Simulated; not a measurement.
**GaBi2B (ordered alloy on zincblende lattice): the dielectric function from several functionals**

Aim: the dielectric function of GaBi2B (ordered alloy on zincblende lattice) in the independent-particle picture, and how it depends on the functional. Plan: optics with PBE on 6×6×4; optics with r2SCAN on 6×6×4; optics with LDA on 6×6×4.

Program: an electronic-structure code. Level of theory: plane waves, PAW; no local fields, no excitons. These are calculated values, not measurements.

1 further run of the same task is left out (it didn't finish).

### 1 The structure to begin with

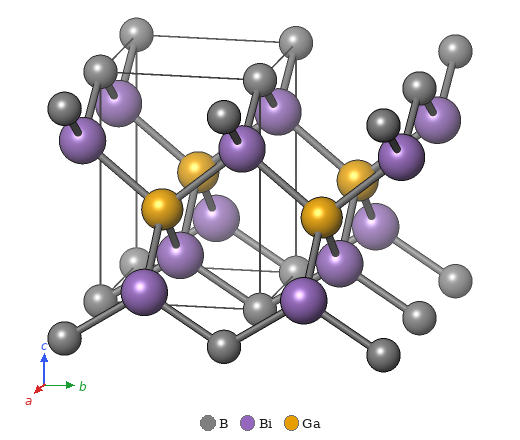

The starting structure, seen slightly off an axis (boron grey, bismuth purple, gallium amber). 2×2×1 cells are drawn. Atoms on the faces are drawn again on the opposite ones.

Coordinates:

```
CELL_PARAMETERS angstrom
4.16977 0.00000 0.00000
0.00000 4.16977 0.00000
0.00000 0.00000 6.02376
ATOMIC_POSITIONS crystal
B 0.00000 0.00000 0.00000
Bi 0.00000 0.50000 0.21889
Ga 0.50000 0.50000 0.50000
Bi 0.50000 0.00000 0.78111
```

Cell and atoms come from an earlier r2SCAN relaxation. No run includes spin-orbit coupling, which matters for Bi.

### 2 Optics, PBE

Contents of input.yaml:

```yaml
crystal:
  lattice:
    - [4.1697656178, 0.0, 0.0]
    - [0.0, 4.1697656178, 0.0]
    - [0.0, 0.0, 6.0237586626]
  atoms:
    - { symbol: B, position: [0.0, 0.0, 0.0] }
    - { symbol: Bi, position: [0.0, 0.5, 0.2188854071] }
    - { symbol: Ga, position: [0.5, 0.5, 0.5] }
    - { symbol: Bi, position: [0.5, 0.0, 0.7811145929] }
kpoints:
  mp_grid: { grid: [6, 6, 4] }
hamiltonian:
  xc: pbe
scf:
  occupations: { method: fermi_dirac, width: 0.02 }
output:
  optics: { e_range: [0, 12], de: 0.05, sigma: 0.1 }
```

The run is started by

```
$ dft run input.yaml --threads 4 --pin off --max-ram 3686MiB --backend cpu --events-out ev --progress --plain --runs-dir out
```

The log of the run:

```text
Warning: RAYON_NUM_THREADS=4 ignored (pool sized by the plan → 4); use --threads N
Engine: dft, x86_64-unknown-linux-gnu
Pseudopotentials: kind: paw
Pseudopotential: B, paw, valence charge 3, recommended cutoff 420 eV (normal), B.paw
Pseudopotential: Bi, paw, valence charge 15, recommended cutoff 420 eV (normal), Bi.paw
Pseudopotential: Ga, paw, valence charge 13, recommended cutoff 420 eV (normal), Ga.paw
Functional definition: PBE
  parameter kappa = 0.804
  parameter beta = 0.06672455060314922
  exchange = pbe_x(kappa = kappa, mu = beta*pi^2/3)
  correlation = pbe_c(beta = beta)
Crystal: 4 atoms, lattice volume = 104.735 Å³
Basis set: ecut = 420 eV, 2013 PW (Γ)
Bands: 28, of which v1, the nominal top of the filled ones, is band 23 counted from 1 (22 counted from 0)
Symmetry: 8 space group operations
Space group: P-4m2 (ITA 115), of the structure as read, at distance tolerance 4.7e-5 Å
k-points: 30 of 144 (time reversal used)
Non-local potential: B, projectors of the file, l = 0: 2, l = 1: 2, l = 2: 1
Non-local potential: Bi, projectors of the file, l = 0: 2, l = 1: 2, l = 2: 2, l = 3: 2
Non-local potential: Ga, projectors of the file, l = 0: 2, l = 1: 2, l = 2: 3, l = 3: 1
PAW form: soft (Blöchl's): semilocal exchange-correlation on the pseudo side does not see the compensation charge
PAW one-centre angular grid: B, 110 points (default); XC on 64 Gauss nodes
PAW one-centre angular grid: Bi, 590 points (default); XC on 64 Gauss nodes
PAW one-centre angular grid: Ga, 590 points (default); XC on 64 Gauss nodes
Initial density: superposition of atomic densities (neutral atoms: chi_scale 0, normalization atom), corrected by the library's trained network
Initial wavefunctions: pseudopotential atomic-orbital guess
Functional: x = pbe(κ = 0.804, μ = 0.2195149727645171), c = pbe(β = 0.06672455060314922)
SCF iter   1: F=—  HF=-28729.927756 eV  |F-HF|=—  |Δ(HF+E_count)|=         —  Δρ=2.74e-3  dr2=2.63e-2  ethr=1.77e-3  ⟨swp⟩=6.7  Hψ=3927  notcnv=0
preconditioner: auto → LDOS  [insulator: Δε(μ)=0.165 eV  Ē_g=17.843 eV  σ=0.020 eV  W_gap=0.91  n_scr=28 (ndim 8)  ℏωp=24.6 eV  f_vac=0.043  D(μ)=0.65/eV (n_scr^D=2)  ε∞_Penn≈2.9  β→1.0]
SCF iter   2: F=—  HF=-28729.926611 eV  |F-HF|=—  |Δ(HF+E_count)|=   1.14e-3  Δρ=1.87e-3  dr2=1.73e-2  ethr=5.71e-5  ⟨swp⟩=3.1  Hψ=1539  notcnv=0  defer=21
SCF iter   3: F=—  HF=-28729.923062 eV  |F-HF|=—  |Δ(HF+E_count)|=   3.55e-3  Δρ=3.76e-4  dr2=3.40e-4  ethr=3.75e-5  ⟨swp⟩=3.0  Hψ=1268  notcnv=0  defer=21
SCF iter   4: F=—  HF=-28729.923017 eV  |F-HF|=—  |Δ(HF+E_count)|=   4.47e-5  Δρ=1.02e-4  dr2=1.11e-5  ethr=7.39e-7  ⟨swp⟩=2.0  Hψ=1509  notcnv=0  defer=21
SCF iter   5: F=—  HF=-28729.923039 eV  |F-HF|=—  |Δ(HF+E_count)|=   2.15e-5  Δρ=3.18e-5  dr2=8.49e-7  ethr=2.42e-8  ⟨swp⟩=2.0  Hψ=1210  notcnv=0  defer=21
SCF iter   6: F=—  HF=-28729.923034 eV  |F-HF|=—  |Δ(HF+E_count)|=   4.37e-6  Δρ=1.04e-5  dr2=1.03e-7  ethr=1.85e-9  ⟨swp⟩=2.6  Hψ=1466  notcnv=0  defer=21
SCF iter   7: F=—  HF=-28729.923034 eV  |F-HF|=—  |Δ(HF+E_count)|=   3.40e-8  Δρ=2.99e-6  dr2=8.16e-9  ethr=2.23e-10  ⟨swp⟩=2.0  Hψ=1210  notcnv=0  defer=21
SCF iter   8: F=—  HF=-28729.923035 eV  |F-HF|=—  |Δ(HF+E_count)|=   8.44e-9  Δρ=5.09e-7  dr2=2.86e-10  ethr=1.77e-11  ⟨swp⟩=2.0  Hψ=1210  notcnv=0  defer=21
SCF iter   9: F=-28729.923035 eV  HF=-28729.923035 eV  |F-HF|=3.64e-12  |Δ(HF+E_count)|=  2.55e-10  Δρ=8.87e-8  dr2=6.52e-12  ethr=1.00e-12  ⟨swp⟩=5.6  Hψ=3383  notcnv=0
SCF 1 converged in 9 iterations: F = -28729.923035 eV  dr2 = 6.52e-12
Optics k sum: 0 of 30 k-points
[...]
SCF converged after 9 iterations
Free energy (F): -28729.923035 eV
Harris-Foulkes:  -28729.923035 eV  (|F-HF|=3.64e-12)
Internal energy: -28729.922072 eV  (E = F + TS)
E sigma→0 (E₀):  -28729.922553 eV
Entropy (-TS):   -0.000963 eV (-0.241 meV/atom)
Fermi energy:    8.985440 eV
--- Per-component energies (eV) ---
  E_band       = -288.170982
  E_kinetic    = 764.341552
  E_local      = -5465.158683  (includes V_loc(G=0)·N_el)
  E_nonlocal   = 1554.125868
  E_hartree    = 2111.631576
  E_xc         = -400.242344
  E_vxc        = -380.338242  (∫ρ·V_xc dr)
  E_paw        = -23393.627744  (= ΣΔE_a)
  E_vpaw       = -984.403683  (= ΣTr[D̂ρ^β])
  E_aug_tail   = -0.001029  (compensation charges beyond the density's cutoff)
  E_ewald      = -3900.991268
  E_smearing   = -0.000963  (= −TS)
  E_closure    = -0.000000  (closes the sum)
  Σ components = -28729.923035   (vs F -28729.923035, Δ=0.00e0)
--- Band table (eV; the first three rows and the last of 30) ---
  k-point 0: bands = ["-14.0017", "-13.9969", "-13.9969", "-13.9782", "-13.9610", "-13.9510", "-13.9510", "-13.9438", "-13.9331", "-13.9134", "-6.2486", "-6.1928", "-6.1928", "-6.1704", "-6.1699", "-4.1591", "-1.9259", "1.6927", "5.9290", "5.9290", "7.7870", "8.8830", "9.2195", "9.2195", "9.6029", "9.9736", "11.5061", "11.5061"]
  k-point 1: bands = ["-13.9995", "-13.9946", "-13.9946", "-13.9803", "-13.9606", "-13.9534", "-13.9534", "-13.9440", "-13.9316", "-13.9149", "-6.2517", "-6.1932", "-6.1932", "-6.1704", "-6.1686", "-3.9619", "-2.4244", "2.5071", "6.1199", "6.1199", "6.2113", "8.4933", "8.4933", "9.5024", "9.8451", "10.6773", "11.4497", "12.4808"]
  k-point 2: bands = ["-13.9967", "-13.9919", "-13.9919", "-13.9830", "-13.9601", "-13.9562", "-13.9562", "-13.9443", "-13.9297", "-13.9168", "-6.2547", "-6.1935", "-6.1935", "-6.1704", "-6.1675", "-3.5800", "-3.0422", "4.1581", "4.2910", "6.3994", "6.3994", "7.8640", "7.8640", "9.6574", "9.8539", "11.2931", "11.6993", "13.6422"]
  k-point 29: bands = ["-14.0033", "-13.9955", "-13.9838", "-13.9465", "-13.9460", "-13.9460", "-13.9404", "-13.9404", "-13.9306", "-13.9306", "-6.2460", "-6.2460", "-6.1825", "-6.1795", "-6.1687", "-1.8900", "-1.8900", "1.5423", "2.3744", "5.0040", "5.2892", "5.4733", "5.4733", "11.9706", "11.9706", "12.5396", "12.5986", "13.0955"]
```

It took 14 s on 4 threads of AMD EPYC 9R45 (Zen 5), shared host; peak memory 0.88 GiB.

optics.tsv begins:

```
# eps2_relative_error = 0.0027
# drude_weight_relative_error = 0.0164
# drude_damping_ev = 0e0
# drude_plasma_energy_squared_ev2(xx yy zz xy xz yz) = 4.330497 4.330497 3.653052 0.000000 -0.000000 0.000000
# drude_plasma_energy_ev(xx yy zz) = 2.080985 2.080985 1.911296
# f_sum_n_eff(xx yy zz) = 14.060006 14.060006 14.127790 of n_electrons = 46.000000
# n_bands = 28
# valid_up_to_ev = 2.275132
```

The dielectric function from optics.tsv (yy equals xx), one row in 2, cut at 2.2 eV, above which the bands summed leave lines out:

```tsv
E (eV)	ε₂ xx	ε₂ zz	ε₁ xx	ε₁ zz
0.05	6.06	9.94	-1685.10	-1404.00
0.15	12.30	21.01	-153.26	-120.86
0.25	11.32	14.12	-33.46	-25.28
0.35	14.24	14.09	1.31	6.49
0.45	20.30	20.40	12.64	16.11
0.55	23.66	21.93	12.91	15.10
0.65	22.82	19.65	10.86	15.19
0.75	20.54	19.11	9.50	16.32
0.85	18.06	19.58	8.96	16.05
0.95	15.83	19.35	9.01	14.84
1.05	13.96	18.52	9.57	14.03
1.15	12.58	17.90	10.49	13.65
1.25	11.74	17.59	11.67	13.34
1.35	11.61	17.59	13.04	12.92
1.45	12.48	17.62	14.12	12.05
1.55	13.71	17.18	14.09	11.04
1.65	14.31	16.43	13.47	10.33
1.75	14.45	15.64	13.02	9.95
1.85	14.54	14.90	12.90	9.83
1.95	15.03	14.26	13.04	9.95
2.05	16.05	13.71	12.69	10.26
2.15	16.66	13.26	11.61	10.83
2.25	16.63	12.97	10.61	11.92
```

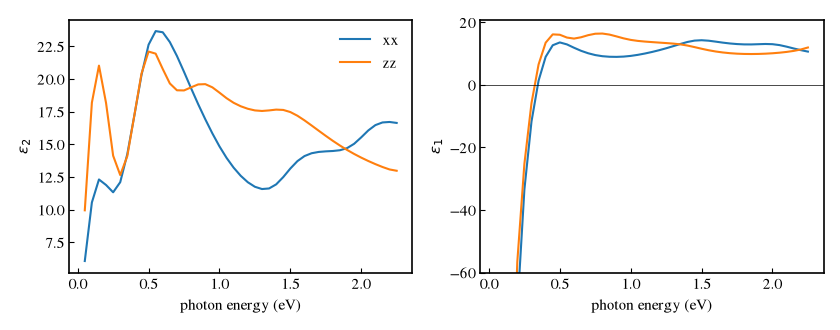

ε₂ and ε₁ against photon energy, from the bands summed. The free carriers drive ε₁ far below the frame at low energy.

Tallest peaks of ε₂ in the range shown (mean of the periodic axes): 15.2 at 0.15 eV, 23.1 at 0.55 eV, 15.5 at 2.15 eV. The bands are partly filled, so the low end hangs on the mesh and the damping.

### 3 Optics, r2SCAN

input.yaml: that of step 2 with these lines changed.

```diff
@@ -13,3 +13,3 @@
 hamiltonian:
-  xc: pbe
+  xc: r2scan
 scf:
```

The run is started by

```
$ dft run input.yaml --threads 4 --pin off --max-ram 3686MiB --backend cpu --events-out ev --progress --plain --runs-dir out
```

The log of the run:

```text
Warning: RAYON_NUM_THREADS=4 ignored (pool sized by the plan → 4); use --threads N
[... 2 set-up lines as earlier in the session ...]
Pseudopotential: B, paw, valence charge 3, recommended cutoff 500 eV (meta_gga), B.paw
Pseudopotential: Bi, paw, valence charge 15, recommended cutoff 500 eV (meta_gga), Bi.paw
Pseudopotential: Ga, paw, valence charge 13, recommended cutoff 500 eV (meta_gga), Ga.paw
Functional definition: r2SCAN
  parameter k0 = 0.174
  parameter k1 = 0.065
  parameter a1 = 4.9479
  exchange = r2scan_x(k0 = k0, k1 = k1, a1 = a1)
  correlation = r2scan_c
Crystal: 4 atoms, lattice volume = 104.735 Å³
Basis set: ecut = 500 eV, 2685 PW (Γ), exchange–correlation on 128×128×180 points (64 copies of the dense FFT grid, shifted against one another)
Bands: 28, of which v1, the nominal top of the filled ones, is band 23 counted from 1 (22 counted from 0)
[... 2 set-up lines as earlier in the session ...]
k-points: 30 of 144 (time reversal used)
[... 4 set-up lines as earlier in the session ...]
PAW frozen core: B, regenerated for the run's functional (the file was generated under x = pbe(κ = 0.804, μ = 0.2195149727645171), c = pbe(β = 0.06672455060314922))
PAW frozen core: Bi, regenerated for the run's functional (the file was generated under x = pbe(κ = 0.804, μ = 0.2195149727645171), c = pbe(β = 0.06672455060314922))
PAW frozen core: Ga, regenerated for the run's functional (the file was generated under x = pbe(κ = 0.804, μ = 0.2195149727645171), c = pbe(β = 0.06672455060314922))
PAW one-centre angular grid: B, 302 points (default); XC on 160 Gauss nodes
PAW one-centre angular grid: Bi, 590 points (default); XC on 160 Gauss nodes
PAW one-centre angular grid: Ga, 590 points (default); XC on 160 Gauss nodes
[... 2 set-up lines as earlier in the session ...]
Functional: x = r2scan, c = r2scan; τ floored in thin density (d = 2e-4 eV/Å³)
SCF iter   1: F=—  HF=-28766.948295 eV  |F-HF|=—  |Δ(HF+E_count)|=         —  Δρ=7.25e-3  dr2=1.05e-1  dr2_τ=3.35e-2  ethr=1.77e-3  ⟨swp⟩=6.8  Hψ=3686  notcnv=0
preconditioner: auto → LDOS  [metal: Δε(μ)=0.022 eV  Ē_g=18.716 eV  σ=0.020 eV  W_gap=0.27  n_scr=28 (ndim 8)  ℏωp=24.6 eV  f_vac=0.042  D(μ)=0.98/eV (n_scr^D=2)  β→1.0]
SCF iter   2: F=—  HF=-28766.978322 eV  |F-HF|=—  |Δ(HF+E_count)|=   3.00e-2  Δρ=5.52e-3  dr2=5.99e-2  dr2_τ=1.58e-3  ethr=2.28e-4  ⟨swp⟩=3.0  Hψ=1713  notcnv=0  defer=23
SCF iter   3: F=—  HF=-28766.957040 eV  |F-HF|=—  |Δ(HF+E_count)|=   2.13e-2  Δρ=1.28e-3  dr2=9.60e-4  dr2_τ=1.39e-5  ethr=1.30e-4  ⟨swp⟩=2.9  Hψ=1413  notcnv=0  defer=23
SCF iter   4: F=—  HF=-28766.956629 eV  |F-HF|=—  |Δ(HF+E_count)|=   4.11e-4  Δρ=2.82e-4  dr2=7.14e-5  dr2_τ=3.50e-6  ethr=2.09e-6  ⟨swp⟩=2.0  Hψ=1333  notcnv=0  defer=23
SCF iter   5: F=—  HF=-28766.956658 eV  |F-HF|=—  |Δ(HF+E_count)|=   2.88e-5  Δρ=4.11e-5  dr2=1.31e-6  dr2_τ=1.58e-7  ethr=1.55e-7  ⟨swp⟩=2.0  Hψ=1207  notcnv=0  defer=23
SCF iter   6: F=—  HF=-28766.956663 eV  |F-HF|=—  |Δ(HF+E_count)|=   5.16e-6  Δρ=1.26e-5  dr2=1.31e-7  dr2_τ=9.87e-9  ethr=2.85e-9  ⟨swp⟩=2.0  Hψ=1531  notcnv=0  defer=22
SCF iter   7: F=—  HF=-28766.956663 eV  |F-HF|=—  |Δ(HF+E_count)|=   7.24e-8  Δρ=4.42e-6  dr2=1.87e-8  dr2_τ=7.31e-10  ethr=2.85e-10  ⟨swp⟩=2.0  Hψ=1509  notcnv=0  defer=22
SCF iter   8: F=—  HF=-28766.956663 eV  |F-HF|=—  |Δ(HF+E_count)|=   1.48e-8  Δρ=8.56e-7  dr2=5.07e-10  dr2_τ=3.46e-11  ethr=4.06e-11  ⟨swp⟩=2.0  Hψ=1504  notcnv=0  defer=22
SCF iter   9: F=—  HF=-28766.956663 eV  |F-HF|=—  |Δ(HF+E_count)|=   1.04e-9  Δρ=1.28e-7  dr2=1.26e-11  dr2_τ=6.46e-13  ethr=1.10e-12  ⟨swp⟩=2.0  Hψ=1422  notcnv=0  defer=22
SCF iter  10: F=-28766.956663 eV  HF=-28766.956663 eV  |F-HF|=0.00e0  |Δ(HF+E_count)|=  1.09e-11  Δρ=2.93e-8  dr2=5.05e-13  dr2_τ=3.03e-14  ethr=1.00e-12  ⟨swp⟩=7.2  Hψ=2791  notcnv=0
SCF 1 converged in 10 iterations: F = -28766.956663 eV  dr2 = 5.05e-13
Optics k sum: 0 of 30 k-points
[...]
SCF converged after 10 iterations
Free energy (F): -28766.956663 eV
Harris-Foulkes:  -28766.956663 eV  (|F-HF|=0.00e0)
Internal energy: -28766.955755 eV  (E = F + TS)
E sigma→0 (E₀):  -28766.956209 eV
Entropy (-TS):   -0.000908 eV (-0.227 meV/atom)
Fermi energy:    8.945124 eV
--- Per-component energies (eV) ---
  E_band       = -317.603650
  E_kinetic    = 760.721341
  E_local      = -5470.551876  (includes V_loc(G=0)·N_el)
  E_nonlocal   = 1558.886317
  E_hartree    = 2116.623682
  E_xc         = -370.629672
  E_vxc        = -406.989326  (∫ρ·V_xc dr)
  E_paw        = -23462.093268  (= ΣΔE_a)
  E_vpaw       = -1019.314274  (= ΣTr[D̂ρ^β])
  E_aug_tail   = -0.000593  (compensation charges beyond the density's cutoff)
  E_vtau       = 26.397356  (kinetic-family band-sum trace: ∫τ·v_τ [+ j·A + Jᵃ·Aᵃ] dr)
  E_ewald      = -3900.991268
  E_core_change = 1.079582  (= ΣΔE_core)
  E_smearing   = -0.000908  (= −TS)
  E_closure    = 0.000000  (closes the sum)
  Σ components = -28766.956663   (vs F -28766.956663, Δ=0.00e0)
--- Band table (eV; the first three rows and the last of 30) ---
  k-point 0: bands = ["-14.8724", "-14.8652", "-14.8652", "-14.8468", "-14.8208", "-14.8170", "-14.8170", "-14.8029", "-14.7904", "-14.7685", "-6.8864", "-6.8264", "-6.8264", "-6.8000", "-6.7994", "-4.8533", "-2.4331", "1.1934", "5.6486", "5.6486", "7.7958", "8.7575", "9.0940", "9.0940", "9.6593", "10.0924", "11.5504", "11.5504"]
  k-point 1: bands = ["-14.8701", "-14.8623", "-14.8623", "-14.8489", "-14.8205", "-14.8199", "-14.8199", "-14.8032", "-14.7886", "-14.7703", "-6.8903", "-6.8268", "-6.8268", "-6.8000", "-6.7979", "-4.6452", "-2.9806", "2.0817", "5.8524", "5.8524", "6.0527", "8.3280", "8.3280", "9.5331", "9.8696", "10.8113", "11.5617", "12.5893"]
  k-point 2: bands = ["-14.8670", "-14.8589", "-14.8589", "-14.8518", "-14.8234", "-14.8234", "-14.8202", "-14.8034", "-14.7865", "-14.7724", "-6.8939", "-6.8272", "-6.8272", "-6.8000", "-6.7966", "-4.2500", "-3.6363", "3.9131", "3.9388", "6.1539", "6.1539", "7.6580", "7.6580", "9.7075", "9.8808", "11.4072", "11.8879", "13.8556"]
  k-point 29: bands = ["-14.8697", "-14.8693", "-14.8497", "-14.8130", "-14.8070", "-14.8070", "-14.8015", "-14.8015", "-14.7878", "-14.7878", "-6.8835", "-6.8835", "-6.8129", "-6.8120", "-6.7981", "-2.3941", "-2.3941", "0.9178", "1.9914", "4.7127", "5.0126", "5.1921", "5.1921", "12.1594", "12.1594", "12.7411", "12.7683", "13.2573"]
```

It took 26 s on 4 threads of AMD EPYC 9R45 (Zen 5), shared host; peak memory 1.1 GiB.

From the head of optics.tsv:

```
# eps2_relative_error = 0.0024
# drude_weight_relative_error = 0.0242
# drude_damping_ev = 0e0
# drude_plasma_energy_squared_ev2(xx yy zz xy xz yz) = 2.923214 2.923214 2.473553 0.000000 -0.000000 0.000000
# drude_plasma_energy_ev(xx yy zz) = 1.709741 1.709741 1.572753
# f_sum_n_eff(xx yy zz) = 14.736799 14.736799 14.829087 of n_electrons = 46.000000
# n_bands = 28
# valid_up_to_ev = 2.410022
```

The dielectric function from optics.tsv (yy equals xx), one row in 3, cut at 2.4 eV, above which the bands summed leave lines out:

```tsv
E (eV)	ε₂ xx	ε₂ zz	ε₁ xx	ε₁ zz
0.05	5.40	10.01	-1132.30	-941.32
0.20	6.25	12.59	-45.37	-33.46
0.35	6.67	9.69	6.57	9.75
0.50	11.85	14.00	18.36	19.15
0.65	17.55	16.00	19.26	17.06
0.80	18.12	13.95	14.28	17.53
0.95	15.62	14.74	12.28	18.20
1.10	13.62	16.33	11.69	17.40
1.25	12.22	17.02	12.04	15.12
1.40	12.23	16.68	12.52	13.37
1.55	12.22	16.11	12.11	11.80
1.70	11.89	15.23	11.91	10.81
1.85	11.68	14.42	12.07	10.04
2.00	11.83	13.49	12.56	9.69
2.15	12.80	12.70	13.07	9.81
2.30	14.35	12.12	12.67	10.35
```

Tallest peaks of ε₂ in the range shown (mean of the periodic axes): 10.9 at 0.10 eV, 17.4 at 0.70 eV, 13.7 at 1.45 eV. The bands are partly filled, so the low end hangs on the mesh and the damping.

[end of part 1 of 2]
